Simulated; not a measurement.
# Scatterers in a linear Fe chain, part 5 of 7

Aim: how strongly do single defects scatter electrons in this chain?

DFT RPBE, plane waves, PAW; relaxation of a chain's period (the session's first sound run).

So far, conductance of the junction (G₀): step 5 (transmission between the leads, 15 atoms, defect OH placed …) 0.0482.

## Step 6: Relaxing the junction, 14 atoms, defect C set into the chain

This step: DFT RPBE, plane waves, PAW; relaxation of a junction in a chain, ends held.

System of this step: linear Fe chain, C set into the chain. The cell holds 14 atoms: 13 Fe and 1 C. Its edges and angles: a = 7.500 Å, b = 7.500 Å, c = 31.736 Å, α = 90.0°, β = 90.0°, γ = 90.0°. Regions: held atoms, 7 atoms (7 Fe); free atoms, 7 atoms (6 Fe and 1 C). Vacuum lies along a and b. The structure's axis is c.

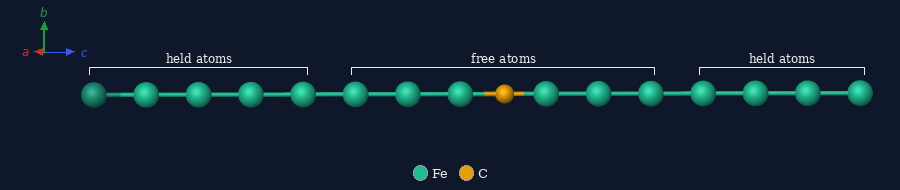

The cell of this step (iron teal, carbon orange). Some periodic images of atoms are drawn too.

7 atoms at the defect are free to relax, while 7 stay where the perfect chain has them, so that the ends still repeat as a lead.

The input, input.yaml:

```yaml
crystal:
  lattice:
    - [7.5, 0.0, 0.0]
    - [0.0, 7.5, 0.0]
    - [0.0, 0.0, 31.7363053134]
  atoms:
    - { symbol: Fe, position: [0.5, 0.5, 0.0], spin: 3.05 }
    - { symbol: Fe, position: [0.5, 0.5, 0.073295104], spin: 3.05 }
    - { symbol: Fe, position: [0.5, 0.5, 0.146590208], spin: 3.05 }
    - { symbol: Fe, position: [0.5, 0.5, 0.219885312], spin: 3.05 }
    - { symbol: Fe, position: [0.5, 0.5, 0.293180415], spin: 3.05 }
    - { symbol: Fe, position: [0.5, 0.5, 0.366475519], spin: 3.05 }
    - { symbol: Fe, position: [0.5, 0.5, 0.439770623], spin: 3.05 }
    - { symbol: Fe, position: [0.5, 0.5, 0.560229377], spin: 3.05 }
    - { symbol: Fe, position: [0.5, 0.5, 0.633524481], spin: 3.05 }
    - { symbol: Fe, position: [0.5, 0.5, 0.706819585], spin: 3.05 }
    - { symbol: Fe, position: [0.5, 0.5, 0.780114688], spin: 3.05 }
    - { symbol: Fe, position: [0.5, 0.5, 0.853409792], spin: 3.05 }
    - { symbol: Fe, position: [0.5, 0.5, 0.926704896], spin: 3.05 }
    - { symbol: C, position: [0.5, 0.5, 0.502033699] }
magnetization:
  spin_polarized: true
kpoints:
  mp_grid: { grid: [1, 1, 2] }
scf:
  occupations: { method: fermi_dirac, width: 0.05 }
hamiltonian:
  xc: rpbe
relax:
  constraints: [{ sites: [0, 1, 2, 3, 10, 11, 12] }]
  f_tol: 0.03
  max_steps: 40
```

Started as:

```
$ dft run input.yaml --threads 4 --pin off --max-ram 8192MiB --backend cpu --events-out ev --progress --plain --runs-dir out
```

Numbers of over 12 decimals in the logs are rounded to 6 here.

What it wrote:

```text
[...]
Crystal: 14 atoms, lattice volume = 1785.167 Å³
Basis set: ecut = 420 eV, 34875 PW (Γ), exchange–correlation on 108×108×432 points (8 copies of the dense FFT grid, shifted against one another)
Bands: 151, of which v1, the nominal top of the filled ones, is band 106 counted from 1 (105 counted from 0)
Symmetry: 8 space group operations
[...]
k-points: 2
[...]
Starting moments: Σ|m| = 39.65 μB on 13 of 14 sites
[...]
SCF iter   1: F=—  HF=-58512.937953 eV  |F-HF|=—  |Δ(HF+E_count)|=         —  Δρ=3.10e-2 (↑3.10e-2 ↓2.29e-2)  dr2=5.50e1  dr2_m=7.09e0  M=46.362 μB ∫|m|=46.444 μB  β_m=0.30  ethr=3.10e-3  ⟨swp⟩=8.0  Hψ=2589  notcnv=0  defer=1
[...]
SCF iter  17: F=-58520.945857 eV  HF=-58520.945862 eV  |F-HF|=5.52e-6  |Δ(HF+E_count)|=   2.75e-7  Δρ=1.42e-5 (↑3.77e-6 ↓1.42e-5)  dr2=5.99e-6  dr2_m=6.98e-7  M=41.873 μB ∫|m|=44.210 μB  ethr=2.48e-9  ⟨swp⟩=1.2  Hψ=1664  notcnv=0
SCF 1 converged in 17 iterations: F = -58520.945857 eV  dr2 = 5.99e-6
[...]
relax step   1: F+E_penalty+E_count = -58520.94585657 eV  Δ(F+E_penalty+E_count) = +0.000e0 eV  max|allowed force component| = 1.584e0 eV/Å  Δτ_max = 0.0000 Å  (17 SCF iters, dr2 threshold 2.25e-5 eV, accepted)
[...]
SCF iter   9: F=-58521.105196 eV  HF=-58521.105244 eV  |F-HF|=4.79e-5  |Δ(HF+E_count)|=   2.66e-6  Δρ=3.86e-5 (↑4.98e-6 ↓3.86e-5)  dr2=5.35e-5  dr2_m=5.76e-6  M=41.791 μB ∫|m|=43.926 μB  ethr=8.52e-9  ⟨swp⟩=1.0  Hψ=1659  notcnv=0
SCF 2 converged in 9 iterations: F = -58521.105196 eV  dr2 = 5.35e-5
relax step   2: F+E_penalty+E_count = -58521.10519570 eV  Δ(F+E_penalty+E_count) = -1.593e-1 eV  max|allowed force component| = 1.231e0 eV/Å  Δτ_max = 0.0591 Å  (9 SCF iters, dr2 threshold 1.00e-4 eV, accepted)
SCF iter   1: F=—  HF=-58520.688616 eV  |F-HF|=—  |Δ(HF+E_count)|=         —  Δρ=7.69e-3 (↑6.50e-3 ↓7.69e-3)  dr2=7.98e-1  dr2_m=6.40e-1  M=41.223 μB ∫|m|=43.039 μB  β_m=0.30  ethr=2.30e-3  ⟨swp⟩=5.2  Hψ=1740  notcnv=0  defer=17
[...]
SCF iter  12: F=-58521.238383 eV  HF=-58521.238423 eV  |F-HF|=3.93e-5  |Δ(HF+E_count)|=   6.97e-6  Δρ=3.58e-5 (↑7.76e-6 ↓3.58e-5)  dr2=4.21e-5  dr2_m=4.72e-6  M=41.096 μB ∫|m|=42.702 μB  ethr=3.64e-9  ⟨swp⟩=1.0  Hψ=1669  notcnv=0
SCF 3 converged in 12 iterations: F = -58521.238383 eV  dr2 = 4.21e-5
[...]
relax step   3: F+E_penalty+E_count = -58521.23838343 eV  Δ(F+E_penalty+E_count) = -1.332e-1 eV  max|allowed force component| = 9.123e-1 eV/Å  Δτ_max = 0.1738 Å  (12 SCF iters, dr2 threshold 9.48e-5 eV, accepted)
[... from here on, the SCF cycles and remarks between the steps are left out ...]
relax step   4: F+E_penalty+E_count = -58521.27091263 eV  Δ(F+E_penalty+E_count) = -3.253e-2 eV  max|allowed force component| = 1.937e-1 eV/Å  Δτ_max = 0.0473 Å  (10 SCF iters, dr2 threshold 1.00e-4 eV, accepted)
relax step   5: F+E_penalty+E_count = -58521.27493574 eV  Δ(F+E_penalty+E_count) = -4.023e-3 eV  max|allowed force component| = 2.054e-1 eV/Å  Δτ_max = 0.0122 Å  (12 SCF iters, dr2 threshold 2.35e-6 eV, accepted)
relax step   6: F+E_penalty+E_count = -58521.29738692 eV  Δ(F+E_penalty+E_count) = -2.245e-2 eV  max|allowed force component| = 4.985e-1 eV/Å  Δτ_max = 0.1211 Å  (14 SCF iters, dr2 threshold 2.64e-6 eV, accepted)
relax step   7: F+E_penalty+E_count = -58521.32258455 eV  Δ(F+E_penalty+E_count) = -2.520e-2 eV  max|allowed force component| = 2.041e-1 eV/Å  Δτ_max = 0.0733 Å  (10 SCF iters, dr2 threshold 1.00e-4 eV, accepted)
relax step   8: F+E_penalty+E_count = -58521.33484408 eV  Δ(F+E_penalty+E_count) = -1.226e-2 eV  max|allowed force component| = 6.775e-2 eV/Å  Δτ_max = 0.0545 Å  (11 SCF iters, dr2 threshold 6.98e-6 eV, accepted)
relax step   9: F+E_penalty+E_count = -58521.33535810 eV  Δ(F+E_penalty+E_count) = -5.140e-4 eV  max|allowed force component| = 1.163e-1 eV/Å  Δτ_max = 0.0395 Å  (14 SCF iters, accepted)
relax step  10: F+E_penalty+E_count = -58521.33679854 eV  Δ(F+E_penalty+E_count) = -1.440e-3 eV  max|allowed force component| = 2.301e-2 eV/Å  Δτ_max = 0.0205 Å  (11 SCF iters, dr2 threshold 1.49e-6 eV, accepted)
[...]
SCF iter   3: F=-58521.336799 eV  HF=-58521.336799 eV  |F-HF|=8.16e-8  |Δ(HF+E_count)|=  1.96e-10  Δρ=1.85e-6 (↑1.19e-7 ↓1.85e-6)  dr2=9.24e-8  dr2_m=1.44e-8  M=41.171 μB ∫|m|=43.090 μB  ethr=4.20e-12  ⟨swp⟩=1.5  Hψ=1410  notcnv=0
SCF 11 converged in 3 iterations: F = -58521.336799 eV  dr2 = 9.24e-8
relax step  11: F+E_penalty+E_count = -58521.33679887 eV  Δ(F+E_penalty+E_count) = -3.304e-7 eV  max|allowed force component| = 2.298e-2 eV/Å  Δτ_max = 0.0000 Å  (3 SCF iters, accepted)
[...]
SCF converged after 3 iterations
Magnetization: 41.1711 μB (126.5855 up, 85.4145 down)
Absolute magnetization: 43.0913 μB (∫|ρ↑−ρ↓|, with the PAW one-centre terms)
[...]
Per-site moments (μB) at R_I (Å): [(3.019527, 0.959523), (3.037519, 0.959523), (3.002696, 0.959523), (2.959439, 0.920007), (2.976410, 0.920007), (2.901396, 0.895701), (2.067031, 0.740762), (1.958292, 0.698298), (2.905259, 0.890865), (2.914093, 0.890865), (3.039493, 0.959523), (3.032542, 0.959523), (3.014748, 0.959523), (-0.333903, 0.698298)]
Free energy (F): -58521.336799 eV
[...]
Internal energy: -58521.069834 eV  (E = F + TS)
E sigma→0 (E₀):  -58521.203317 eV
Entropy (-TS):   -0.266965 eV (-19.069 meV/atom)
Fermi energy:    -1.869958 eV
[...]
--- Forces (eV/Å), atoms counted from 1 ---
  atom   1  Fe     0.00000000     0.00000000     0.43084196
  atom   2  Fe    -0.00000000     0.00000000    -0.33405660
  atom   3  Fe    -0.00000000     0.00000000    -0.10718827
  atom   4  Fe    -0.00000000     0.00000000     0.29187122
  atom   5  Fe     0.00000000     0.00000000     0.00629679
  atom   6  Fe     0.00000000     0.00000000     0.01348262
  atom   7  Fe     0.00000000     0.00000000    -0.02282775
  atom   8  Fe    -0.00000000     0.00000000    -0.01789992
  atom   9  Fe     0.00000000     0.00000000     0.01551876
  atom  10  Fe    -0.00000000     0.00000000    -0.00135526
  atom  11  Fe    -0.00000000     0.00000000     0.11769302
  atom  12  Fe     0.00000000     0.00000000    -0.11991215
  atom  13  Fe    -0.00000000     0.00000000    -0.29532232
  atom  14  C      0.00000000     0.00000000     0.02297987
  max |Σ_I F_I| component: 1.22e-4 eV/Å
--- Relaxed structure (11 steps of the walk, 11 accepted, 0 SCFs on fresh bases) ---
  F+E_penalty+E_count = -58521.33679887 eV   max|allowed force component| = 2.298e-2 eV/Å
  atoms:
    - { symbol: Fe, position: [0.5, 0.5, 0.0] }
    - { symbol: Fe, position: [0.5, 0.5, 0.073295] }
    - { symbol: Fe, position: [0.5, 0.5, 0.146590] }
    - { symbol: Fe, position: [0.5, 0.5, 0.219885312] }
    - { symbol: Fe, position: [0.5, 0.5, 0.290162] }
    - { symbol: Fe, position: [0.5, 0.5, 0.371422] }
    - { symbol: Fe, position: [0.5, 0.5, 0.439842] }
    - { symbol: Fe, position: [0.5, 0.5, 0.549767] }
    - { symbol: Fe, position: [0.5, 0.5, 0.633127] }
    - { symbol: Fe, position: [0.5, 0.5, 0.701178] }
    - { symbol: Fe, position: [0.5, 0.5, 0.780115] }
    - { symbol: Fe, position: [0.5, 0.5, 0.853410] }
    - { symbol: Fe, position: [0.5, 0.5, 0.926705] }
    - { symbol: C, position: [0.5, 0.5, 0.496427] }
```

Elapsed: 77 s, on 4 threads of AMD EPYC 9R45, shared host; peak memory 4.2 GiB; 4.8 min of CPU time.

Relaxation path:

```csv
step,energy less that of the first step (eV),largest force component (eV/Å)
1,0.0000,1.5839
2,-0.1593,1.2315
3,-0.2925,0.9123
4,-0.3251,0.1937
5,-0.3291,0.2054
6,-0.3515,0.4985
7,-0.3767,0.2041
8,-0.3890,0.0678
9,-0.3895,0.1163
10,-0.3909,0.0230
11,-0.3909,0.0230
```

Forces are held to the 8 operations that the run works with; a distortion that breaks them can't arise in this run.

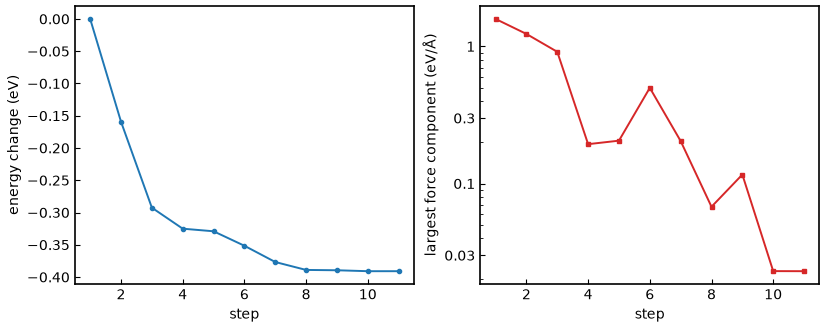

Energy and largest force along the relaxation.

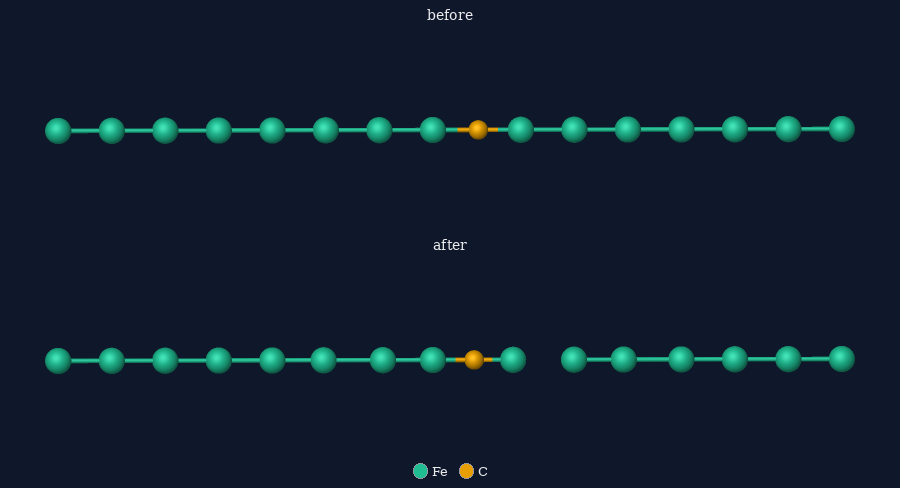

The structure before and after the relaxation, drawn at the same scale.

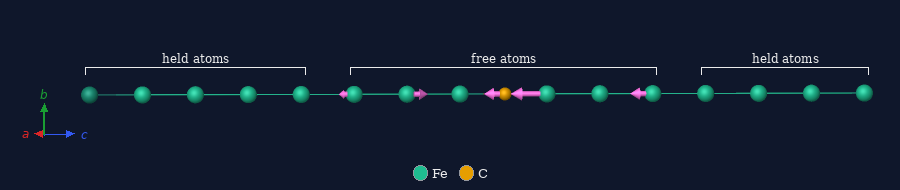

Displacements in the relaxation, exaggerated; the longest in the cell stands for 0.33 Å. Some periodic images of atoms are drawn too.

The atoms that moved most (Å):

```csv
atom,dx,dy,dz,length
Fe8,0.000,0.000,-0.332,0.332
Fe10,0.000,0.000,-0.179,0.179
C14,0.000,0.000,-0.178,0.178
Fe6,0.000,0.000,0.157,0.157
Fe5,0.000,0.000,-0.096,0.096
Fe9,0.000,0.000,-0.013,0.013
```

Numbers from this step:

| Property | Result |
| --- | --- |
| energy at zero smearing | -58521.2033 eV |
| total moment | 41.17 μB |
| absolute moment | 43.09 μB |

Site moment by atom:

```csv
atom,site moment (μB)
Fe1,3.02
Fe2,3.04
Fe3,3.00
Fe4,2.96
Fe5,2.98
Fe6,2.90
Fe7,2.07
Fe8,1.96
Fe9,2.91
Fe10,2.91
Fe11,3.04
Fe12,3.03
Fe13,3.01
C14,-0.33
```

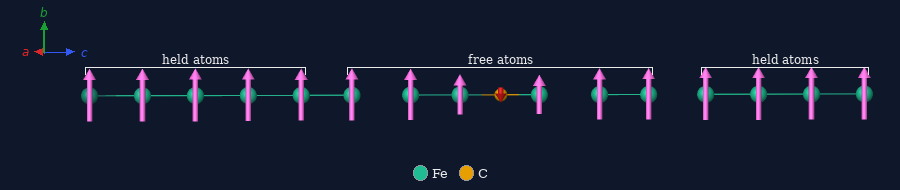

Site moment as arrows, the longest 3.04 μB. Up and down stand for the sign. Arrows give size and sign along the axis of quantisation, drawn up and down the page. Each arrow also spans its atom, so small moments look longer than they are. The two directions have two colours. Some periodic images of atoms are drawn too.

The largest force component on a free atom ends at 0.023 eV/Å, under the limit of 0.03. C ends nearest to Fe at 1.69 Å and Fe at 1.80 Å; its sphere holds -0.33 μB.

[end of part 5 of 7]

[Logs are printed without paths, hosts, clocks, repeated set-up lines and the standing remarks that a program may print on its own settings, such as how far it seeks lower states.]

[Hosts, paths, dates, database ids (printed as entryN), source tags and the programs' standing remarks are cut or masked in the printed files.]
